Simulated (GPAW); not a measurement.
# Electron transmission: Al chain with one Au atom in line

The transmission of an Al chain with one Au atom in line, at zero bias (PBE in GPAW). The grey steps count the channels that the perfect lead has open at each energy, the most that could pass. The atoms stand where they were built, without relaxation. Spin–orbit coupling is left out. Both spins are treated alike.

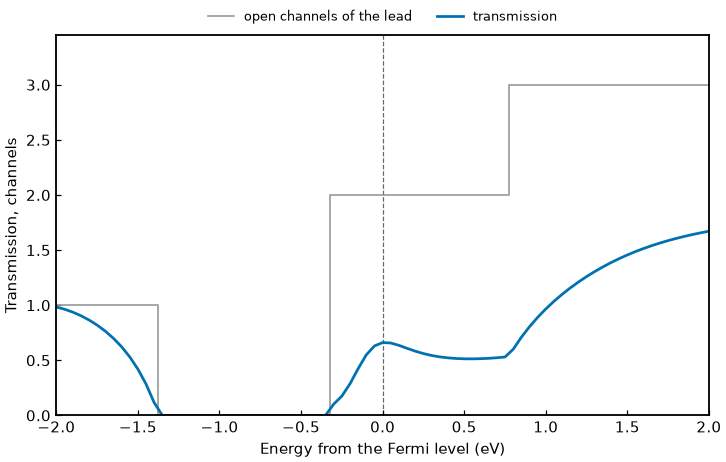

At the Fermi level the lead offers two channels for each spin, of which 0.661 gets through. That makes a conductance of 0.661 G₀ (G₀ = 2e²/h). The leads are straight, evenly spaced chains, which a free chain of such atoms needn't be.

Unless a measurement is named, the values are calculated.

Cost of the run (GPAW, transmission, PBE, LCAO, Al12Au, 13 atoms, k-mesh 1×1×3, basis szp(dzp), transverse mesh 1×1): 33 s of wall time on 2 threads of Arm Neoverse V2, shared host.
